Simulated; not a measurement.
## Electronic structure of CH6BN···H···AsH2 in real space

Input file:

```
crystal:
  periodic: [false, false, false]
  atoms:
    - {symbol: B, position_ang: [-0.720531, 0.867995, 0.384409]}
    - {symbol: N, position_ang: [0.086650, -0.341204, 0.832636]}
    - {symbol: C, position_ang: [-0.241842, -1.671145, 0.379556]}
    - {symbol: H, position_ang: [-0.686036, 1.806891, 1.126473]}
    - {symbol: H, position_ang: [-1.724757, 0.631747, -0.225953]}
    - {symbol: H, position_ang: [0.582852, 0.515616, -0.188291]}
    - {symbol: As, position_ang: [0.447797, 1.846705, -1.419688]}
    - {symbol: H, position_ang: [0.556375, -0.282049, 1.720960]}
    - {symbol: H, position_ang: [-0.349241, -1.666884, -0.708999]}
    - {symbol: H, position_ang: [0.551310, -2.377703, 0.632480]}
    - {symbol: H, position_ang: [-1.186900, -2.033468, 0.801820]}
    - {symbol: H, position_ang: [1.897434, 2.006785, -0.973415]}
    - {symbol: H, position_ang: [0.786889, 0.696814, -2.361988]}
basis:
  gaussian: {orbitals: def2-TZVPP}
hamiltonian: {xc: pbe0, dispersion: d4}
output: {orbitals: {seedname: orbitals}}
```

Command:

```sh
dft run in.yaml --threads 8 --pin off --events-out ev --progress --plain --max-ram 19148MiB
```

A transition-state structure; geometry: PBE0-D4/def2-TZVP.

The calculation used an electronic-structure code, RKS PBE0-D4/def2-TZVPP.

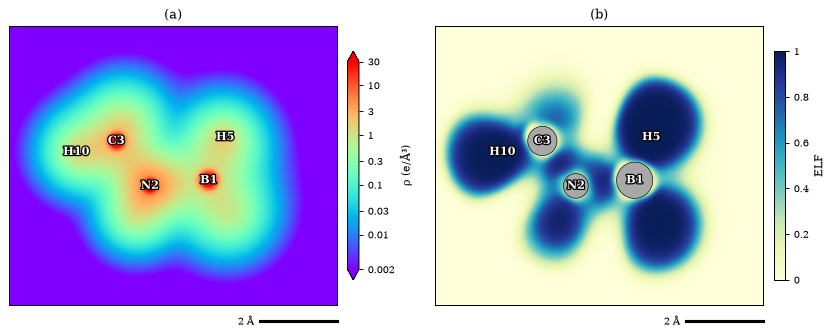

Figure 1. (a) electron density; (b) ELF on the plane of atoms B1, N2 and C3. Grey discs cover the atomic cores in the ELF map.

Read the bonding off the picture.

Atoms in the plane: B, N, C and H. C–N (1.44 Å): ρ at the midpoint is about 2 e/Å³; the ELF peaks at about 0.95 between the atoms: a shared electron pair. B–N (1.52 Å): ρ at the midpoint is about 1.5 e/Å³; the ELF peaks at about 0.90 between the atoms: a polar covalent bond. C–H (1.09 Å): the density is about 2 e/Å³ at the midpoint; the ELF climbs to about 1 towards the hydrogen, as it does in any bond to H: a covalent bond by its length. B–H (1.20 Å): the density is about 1.2 e/Å³ at the midpoint; the ELF climbs to about 1 towards the hydrogen; an ordinary covalent bond to hydrogen.

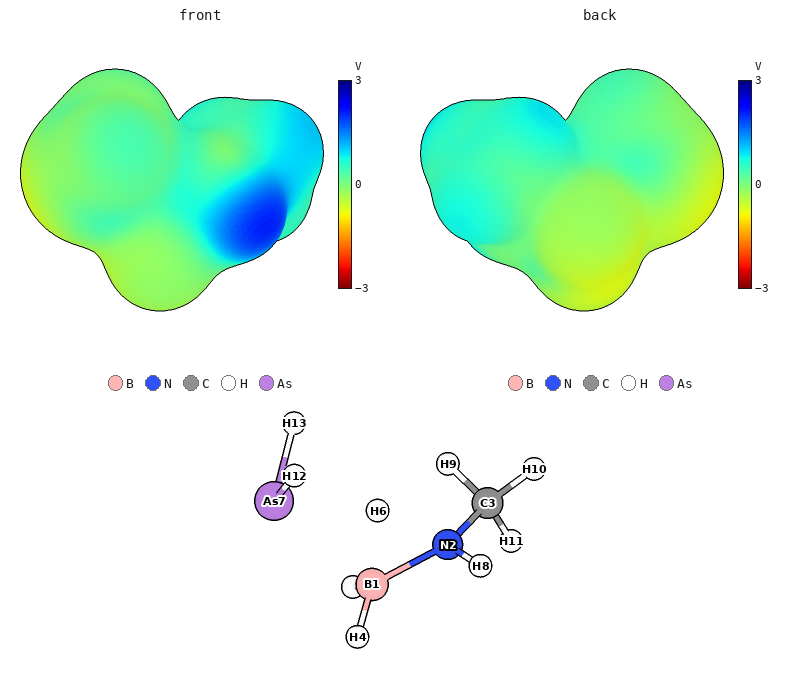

Figure 2. The electrostatic potential painted on the density surface at 0.002 e/bohr³, seen from the front and from behind; red is negative and blue positive. The bare structure is drawn below in the same view.

Describe the electrostatic potential map.

The most negative region (about −0.7 V) lies over As7, the most positive (about +2.0 V) over H8.

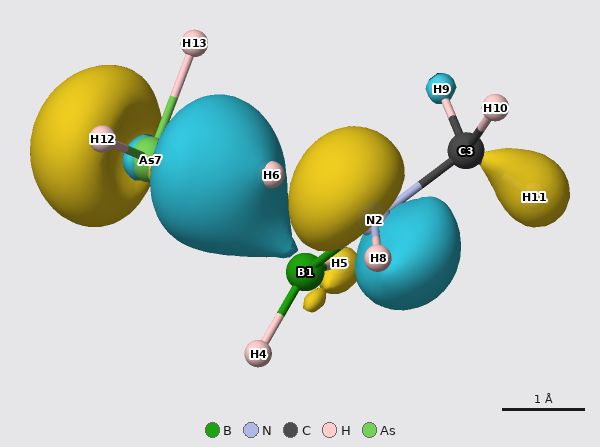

Figure 3. The HOMO at ±0.15 Å⁻³ᐟ² (yellow and cyan are the two phases), seen at a tilt.

Where does this orbital lie, and at what energy?

By Hirshfeld shares it lies mainly on As7 (about 35 %), N2 (about 30 %) and B1 (about 5 %). Its energy is −6.20 eV.

Timing: the PBE0-D4/def2-TZVPP run behind this (13 atoms in its input) needed 1.7 s of wall time on 8 threads of Arm Neoverse V2. The host was shared with other jobs. The program was a development build.
